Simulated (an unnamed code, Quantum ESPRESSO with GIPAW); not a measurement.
# Telling kinds of oxygen apart in Li₄Ge₉O₂₀ glass

The model of germanate glass has 33 atoms (Li₄Ge₉O₂₀). It was melted and quenched by classical molecular dynamics and then relaxed with PBE. Each point is one O atom, with its shielding from a GIPAW calculation (PBE, Quantum ESPRESSO) and its coupling from the field gradient by the unnamed code.

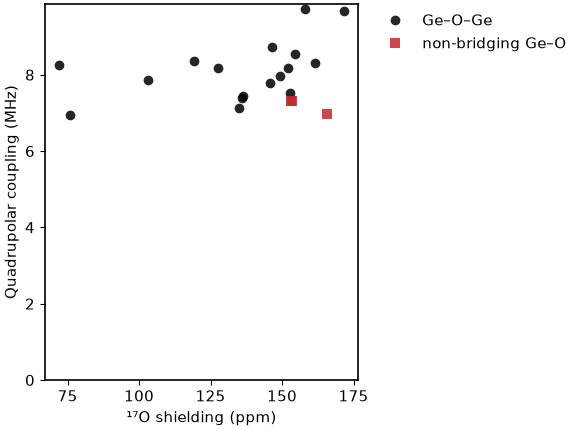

Oxygens in Ge–O–Ge bridges average 135.1 ppm and oxygens bound to one Ge and not bridging 157.3 ppm. They overlap on this axis, so a line's position alone doesn't always tell them apart. Computed so, ¹⁷O couplings come out about 10 to 20 % above those measured in silica. The cell is small and was cooled many orders of magnitude faster than a real melt, so the shares of the kinds of atom aren't those of the real glass; how the kinds differ is what it shows.

Wall times in the study that this comes from, which may hold more runs than are used here (PBE, Li4Ge9O20, 33 atoms, k-mesh 2×2×2), on shared hosts:

| program | run | cutoff | hardware | wall time |
| --- | --- | --- | --- | --- |
| unnamed code | cell relaxation | 420 eV | 8 threads of Arm Neoverse V2 | 64 s |
| unnamed code | SCF and fields at the nuclei | 420 eV | 8 threads of Arm Neoverse V2 | 9.1 s |

Each time is that of one step. Some steps read the files of earlier runs, which need not all be listed here.

[This study's Quantum ESPRESSO runs used a patched development version (8.0dev).]
